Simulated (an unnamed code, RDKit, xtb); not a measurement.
# Isomers of CH9ClSi3, a sample narrowed down

Which of a sample of isomers of CH9ClSi3 is the most stable in the gas at 298.15 K, and what are its properties? The sample is small against all isomers, and the most stable one of this formula need not be in it.

Plan: many cheap relaxations first (GFN2-xTB), then density-functional screening, relaxation at PBE-D3(BJ)/def2-SVP, vibrations (at GFN2-xTB) and a final energy. The numbers are computed, not measured.

### 1 Candidates

Isomers were taken from a list of plausible structures; this is a sample, not all of them. That gives 7 candidates.

```csv
label,SMILES,spin
c014,[SiH3][SiH2][C@H]([SiH3])Cl,singlet
c135,C[SiH2][Si@H]([SiH3])Cl,singlet
c180,[SiH3][SiH]([SiH3])CCl,singlet
c407,[SiH3][SiH2][SiH2]CCl,singlet
c458,[SiH3]C([SiH3])[SiH2]Cl,singlet
c712,C[SiH2][SiH2][SiH2]Cl,singlet
c788,[SiH3]C([SiH3])([SiH3])Cl,singlet
```

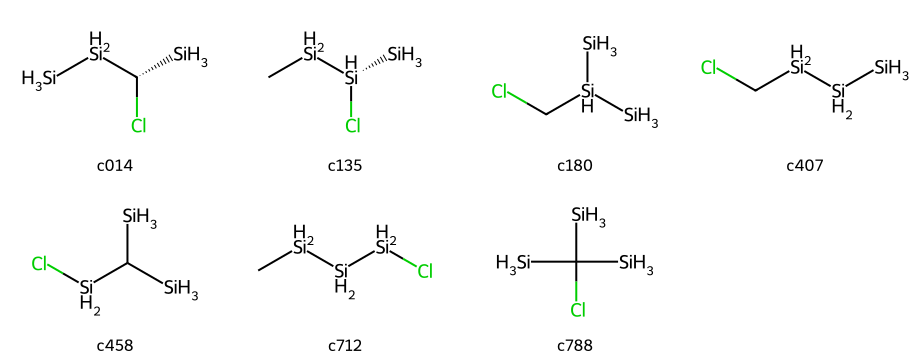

Structural formulas of the candidates.

Candidates are built by distance geometry, with a force field where one applies, in up to four conformers (letters a to d).

### 2 Cheap relaxation of all starts

All 14 starts are relaxed the same way. One of them, c135b (taken from a list of plausible isomers, embedded by distance geometry and MMFF94), in full:

File start.xyz:

```xyz
14
c135b
C      1.964108     1.160149     1.896633
Cl     0.986457     0.349260    -3.094612
Si     1.900886     0.154086     0.304811
Si     0.925581     1.368415    -1.302973
Si    -1.283724     1.825472    -0.700810
H      0.990169     1.472300     2.266679
H      2.501921     2.100049     1.735114
H      2.368215     0.624123     2.744094
H      3.271386    -0.312785    -0.016863
H      1.099269    -1.048276     0.604646
H      1.673146     2.678582    -1.565234
H     -1.983295     0.508863    -0.518558
H     -1.930436     2.623895    -1.758202
H     -1.244465     2.520733     0.560245
```

Run with:

```console
xtb start.xyz --gfn 2 --opt
```

Standard output (excerpt; [...] marks lines left out):

```text
* xtb version 6.7.1
[...]
          :  # basis functions                  53          :
[...]
          :  # electrons                        32          :
[...]
          :  Hamiltonian                  GFN2-xTB          :
[...]
          :  net charge                          0          :
          :  unpaired electrons                  0          :
[...]
   *** convergence criteria satisfied after 16 iterations ***
[...]
   *** GEOMETRY OPTIMIZATION CONVERGED AFTER 13 ITERATIONS ***
[...]
   *** convergence criteria satisfied after 3 iterations ***
[...]
         ::                     SUMMARY                     ::
         :::::::::::::::::::::::::::::::::::::::::::::::::::::
         :: total energy             -16.486918100497 Eh    ::
         :: gradient norm              0.000502764654 Eh/a0 ::
         :: HOMO-LUMO gap              3.736596783115 eV    ::
         ::.................................................::
         :: SCC energy               -16.621344183671 Eh    ::
         :: -> isotropic ES            0.037266920230 Eh    ::
         :: -> anisotropic ES         -0.001046404655 Eh    ::
         :: -> anisotropic XC          0.004997444958 Eh    ::
         :: -> dispersion             -0.010941446329 Eh    ::
         :: repulsion energy           0.134426083175 Eh    ::
         :: add. restraining           0.000000000000 Eh    ::
         :: total charge              -0.000000000000 e     ::
         :::::::::::::::::::::::::::::::::::::::::::::::::::::
[...]
        16        2.0000           -0.3616343              -9.8406 (HOMO)
        17                         -0.2243169              -6.1040 (LUMO)
[...]
     #   Z          covCN         q      C6AA      α(0)
     1   6          3.650    -0.209    25.026     7.186
     2  17          0.803    -0.359   110.659    16.092
     3  14          3.643     0.382   100.540    19.228
     4  14          3.590     0.354   101.940    19.401
     5  14          3.690     0.374   100.386    19.192
     6   1          0.925     0.018     2.765     2.600
     7   1          0.925     0.020     2.728     2.583
     8   1          0.925     0.026     2.648     2.545
     9   1          0.916    -0.083     5.020     3.504
    10   1          0.916    -0.098     5.485     3.663
    11   1          0.915    -0.100     5.565     3.690
    12   1          0.918    -0.107     5.811     3.770
    13   1          0.918    -0.092     5.301     3.601
    14   1          0.917    -0.125     6.530     3.997
[...]
     #   Z sym  total        # sym  WBO       # sym  WBO       # sym  WBO
 ---------------------------------------------------------------------------
     1   6      3.973 --     8      0.994     7      0.992     6      0.991
                             3      0.914
     2  17      1.059 --     4      0.994
     3  14      3.648 --     1      0.914    10      0.891     9      0.890
                             4      0.824
     4  14      3.743 --     2      0.994    11      0.889     5      0.838
                             3      0.824
     5  14      3.646 --    14      0.900    12      0.898    13      0.897
                             4      0.838
     6   1      1.000 --     1      0.991
     7   1      1.000 --     1      0.992
     8   1      0.999 --     1      0.994
     9   1      0.989 --     3      0.890
[...]
molecular dipole:
                 x           y           z       tot (Debye)
 q only:       -0.050       0.378       0.918
   full:        0.062       0.365       0.654       1.910
molecular quadrupole (traceless):
[...]
          | TOTAL ENERGY              -16.486918100497 Eh   |
          | GRADIENT NORM               0.000502764654 Eh/α |
          | HOMO-LUMO GAP               3.736596783115 eV   |
           -------------------------------------------------
[...]
```

### 3 What the search left

14 of the 14 relaxations converged. 14 distinct structures remain:

| label | start | SMILES after | spin | energy (kcal/mol) |
| --- | --- | --- | --- | --- |
| c458b | drawn | [SiH3]C([SiH3])[SiH2]Cl | singlet | 0.0 |
| c458a | drawn | [SiH3]C([SiH3])[SiH2]Cl | singlet | 0.4 |
| c712c | drawn | C[SiH2][SiH2][SiH2]Cl | singlet | 11.0 |
| c712a | drawn | C[SiH2][SiH2][SiH2]Cl | singlet | 11.1 |
| c135b | drawn | C[SiH2][Si@H]([SiH3])Cl | singlet | 11.1 |
| c135a | drawn | C[SiH2][Si@H]([SiH3])Cl | singlet | 12.1 |
| c712b | drawn | C[SiH2][SiH2][SiH2]Cl | singlet | 12.2 |
| c788a | drawn | [SiH3]C([SiH3])([SiH3])Cl | singlet | 31.2 |
| c014b | drawn | [SiH3][SiH2][C@H]([SiH3])Cl | singlet | 37.2 |
| c014a | drawn | [SiH3][SiH2][C@H]([SiH3])Cl | singlet | 37.9 |
| c407b | drawn | [SiH3][SiH2][SiH2]CCl | singlet | 43.8 |
| c407a | drawn | [SiH3][SiH2][SiH2]CCl | singlet | 43.8 |
| c180b | drawn | [SiH3][SiH]([SiH3])CCl | singlet | 44.0 |
| c180a | drawn | [SiH3][SiH]([SiH3])CCl | singlet | 44.7 |

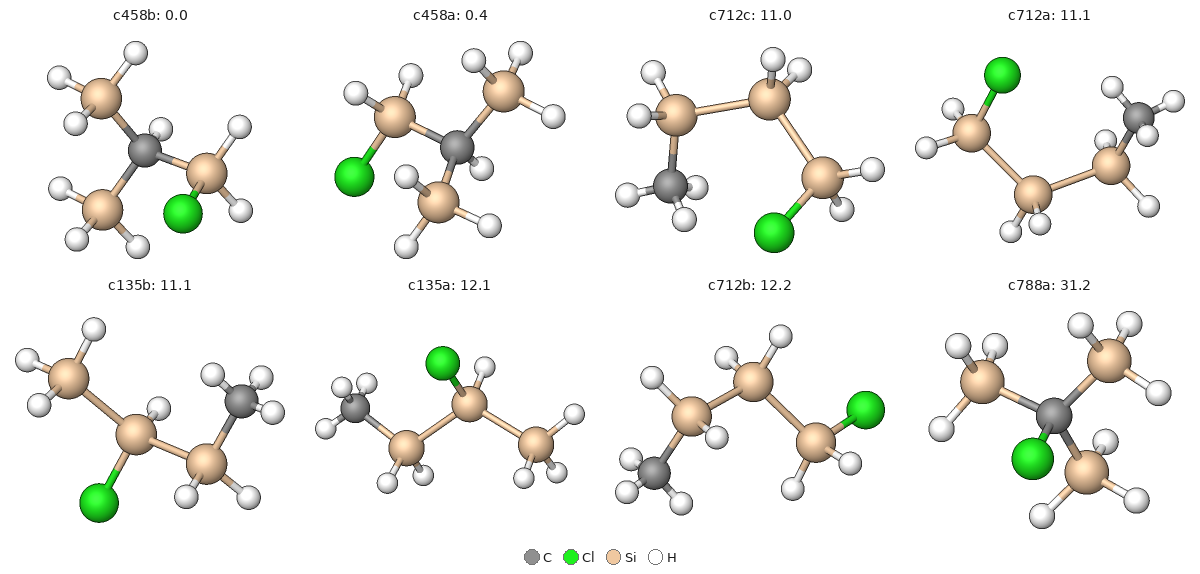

The 8 lowest minima that did not fall apart, with their GFN2-xTB energies in kcal/mol.

### 4 Single points on the low minima

A choice of the minima (the low ones first, few conformers of a pattern, up to a cap) and the lowest that fell apart get a single point at r2SCAN-D4/def2-SVP on the tight-binding geometry, and one at HF/STO-3G for comparison. The lowest singlets are also tried as triplets at the same geometry (label ending in t). Within 30 kcal/mol but not screened, among others: c712b. The first, c458b:

File input.yaml:

```yaml
crystal:
  periodic: [false, false, false]
  atoms:
    - {symbol: C, position_ang: [0.510180, 1.120569, 0.474009]}
    - {symbol: Cl, position_ang: [0.513009, 2.061893, -2.589051]}
    - {symbol: Si, position_ang: [2.011189, 2.192867, 0.966987]}
    - {symbol: Si, position_ang: [1.013775, -0.677059, 0.076416]}
    - {symbol: Si, position_ang: [-0.551870, 1.911636, -0.884278]}
    - {symbol: H, position_ang: [2.971169, 2.272052, -0.132920]}
    - {symbol: H, position_ang: [2.658793, 1.599201, 2.140033]}
    - {symbol: H, position_ang: [1.550923, 3.541766, 1.315241]}
    - {symbol: H, position_ang: [-0.131499, 1.069536, 1.358821]}
    - {symbol: H, position_ang: [1.665123, -1.262718, 1.251429]}
    - {symbol: H, position_ang: [1.932507, -0.713305, -1.059927]}
    - {symbol: H, position_ang: [-0.186542, -1.460569, -0.236848]}
    - {symbol: H, position_ang: [-0.970392, 3.264269, -0.514430]}
    - {symbol: H, position_ang: [-1.732308, 1.098730, -1.180614]}
basis:
  gaussian:
    orbitals: def2-SVP
hamiltonian:
  xc: {name: r2SCAN}
  dispersion: d4
scf:
  lower_state_search: off
```

Run with:

```console
dft run input.yaml --threads 4 --pin off --max-ram 7830MiB --events-out events.jsonl --progress --plain --runs-dir runs
```

Standard output (excerpt; [...] marks lines left out):

```text
Warning: RAYON_NUM_THREADS=4 ignored (pool sized by the plan → 4); use --threads N
Functional definition: r2SCAN
  name "r2SCAN"
[...]
1463 factors; their error is unknown
[...]
mean field -37324.79033039 eV, -1371.6607449902 hartree, gradient 3.1e-6 eV, S^2 0.000000; 0 other end points of the search recorded, 0 dependent functions left out
reference -37324.79034232 eV, -1371.6607454287 hartree; 37, 37 occupied and 94, 94 virtual orbitals, 1463 factors
Total energy: -37324.89970458 eV, -1371.6647644177 hartree
Checks for a lower state left out: stability, starts, cluster_reference, orbital_swaps, neighbouring_geometries, increment
```

It took 1.9 s on 4 threads of Arm Neoverse V1, shared host; peak memory 0.18 GiB.

Relative energies in kcal/mol, each column from its lowest structure that stays in one piece:

| label | SMILES | spin | GFN2-xTB | HF/STO-3G | r2SCAN-D4/def2-SVP |
| --- | --- | --- | --- | --- | --- |
| c458b | [SiH3]C([SiH3])[SiH2]Cl | singlet | 0.0 | 11.9 | 0.0 |
| c458a | [SiH3]C([SiH3])[SiH2]Cl | singlet | 0.4 | 11.2 | 0.0 |
| c712a | C[SiH2][SiH2][SiH2]Cl | singlet | 11.1 | 1.0 | 1.3 |
| c135a | C[SiH2][Si@H]([SiH3])Cl | singlet | 12.1 | 0.0 | 1.8 |
| c712c | C[SiH2][SiH2][SiH2]Cl | singlet | 11.0 | 1.1 | 1.8 |
| c135b | C[SiH2][Si@H]([SiH3])Cl | singlet | 11.1 | 1.1 | 3.0 |
| c712at | C[SiH2][SiH2][SiH2]Cl | triplet | – | – | 125.3 |
| c458bt | [SiH3]C([SiH3])[SiH2]Cl | triplet | – | – | 160.1 |

### 5 Refinement at PBE-D3(BJ)/def2-SVP

3 candidates are relaxed at PBE-D3(BJ)/def2-SVP (chosen among the lowest in one piece, one conformer a pattern). The first, c458b:

Changes to input.yaml since step 4:

```diff
@@ -1 +1,4 @@
+basis:
+  gaussian:
+    orbitals: def2-SVP
 crystal:
@@ -17,9 +20,8 @@
     - {symbol: H, position_ang: [-1.732308, 1.098730, -1.180614]}
-basis:
-  gaussian:
-    orbitals: def2-SVP
 hamiltonian:
-  xc: {name: r2SCAN}
-  dispersion: d4
+  xc: {name: PBE}
+  dispersion: d3bj
 scf:
-  lower_state_search: off
+  lower_state_search: "off"
+relax:
+  f_tol: 0.006
```

Run with:

```console
dft run input.yaml --threads 4 --pin off --max-ram 7830MiB --events-out events.jsonl --progress --plain --runs-dir runs
```

Standard output (excerpt; [...] marks lines left out):

```text
Warning: RAYON_NUM_THREADS=4 ignored (pool sized by the plan → 4); use --threads N
[...]
Functional definition: PBE
  name "PBE"
[...]
1463 factors; their error is unknown
[...]
mean field -37308.74732832 eV, -1371.0711755384 hartree, gradient 1.9e-6 eV, S^2 0.000000; 0 other end points of the search recorded, 0 dependent functions left out
[...]
reference -37308.74737007 eV, -1371.0711770730 hartree; 37, 37 occupied and 94, 94 virtual orbitals, 1463 factors
relax step   1: F+E_penalty+E_count = -37309.18393964 eV  Δ(F+E_penalty+E_count) = +0.000e0 eV  max|allowed force component| = 1.236e0 eV/Å  Δτ_max = 0.0000 Å  (18 SCF iters, accepted)
[...]
relax step   3: F+E_penalty+E_count = -37309.35965878 eV  Δ(F+E_penalty+E_count) = -1.292e-2 eV  max|allowed force component| = 9.370e-2 eV/Å  Δτ_max = 0.0292 Å  (19 SCF iters, accepted)
[...]
Atom 5 at     3.008079     2.195401    -0.164555 Å, force     0.001075    -0.000580    -0.000512 eV/Å
Atom 6 at     2.655514     1.638086     2.191767 Å, force     0.001646    -0.000621    -0.000454 eV/Å
Atom 7 at     1.567290     3.606606     1.225026 Å, force     0.000988     0.002155     0.000378 eV/Å
Atom 8 at    -0.148736     1.066631     1.391070 Å, force    -0.000151     0.000067    -0.000709 eV/Å
Atom 9 at     1.619875    -1.314630     1.281381 Å, force     0.001727    -0.000523    -0.000189 eV/Å
Atom 10 at     2.019029    -0.671902    -1.045460 Å, force     0.001453     0.000074    -0.000379 eV/Å
Atom 11 at    -0.194429    -1.461461    -0.355843 Å, force    -0.000646    -0.002192    -0.001213 eV/Å
Atom 12 at    -0.996080     3.289869    -0.453211 Å, force     0.000613     0.001032    -0.001590 eV/Å
Atom 13 at    -1.776121     1.062170    -1.137889 Å, force     0.000511    -0.000401    -0.002308 eV/Å
Dipole moment:    -0.169189    -0.039394     0.319717 e Å
Checks for a lower state left out: stability, starts, cluster_reference, orbital_swaps, neighbouring_geometries, increment
```

Run time: 13 s. Hardware: 4 threads of Arm Neoverse V1, shared host; peak memory 0.18 GiB.

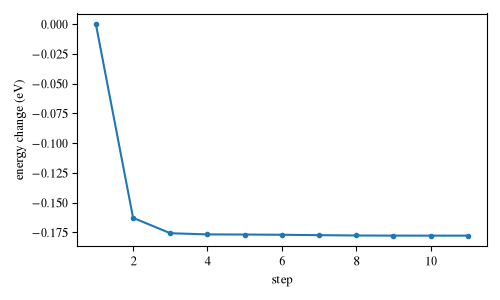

Energy along the run, all evaluated steps.

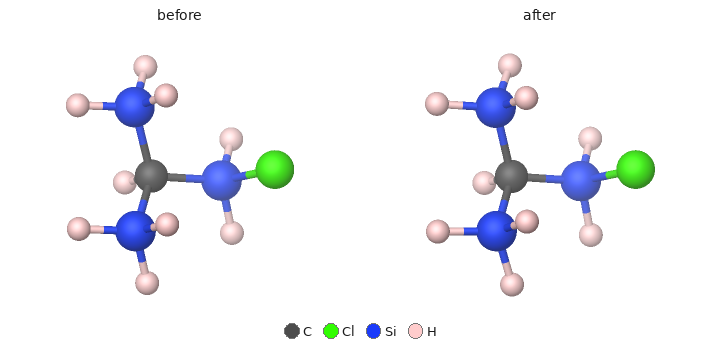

Before and after, at one scale.

After the run. Bond lengths: C1–Si3 1.903 Å, C1–Si4 1.903 Å, C1–Si5 1.882 Å, Cl2–Si5 2.088 Å, Si3–H6 1.502 Å, Si3–H7 1.505 Å, Si3–H8 1.506 Å, C1–H9 1.116 Å, Si4–H10 1.505 Å, Si4–H11 1.502 Å, Si4–H12 1.506 Å, Si5–H13 1.502 Å, Si5–H14 1.502 Å. Some angles: Si3–C1–Si4 111.8°, Si3–C1–Si5 112.8°, Si4–C1–Si5 112.8°, C1–Si5–Cl2 108.9°, C1–Si3–H6 110.3°, C1–Si3–H7 109.6°, C1–Si3–H8 110.1°, Si3–C1–H9 106.8°, Si4–C1–H9 106.8°, Si5–C1–H9 105.2°.

(Continued in part 2 of 2.)
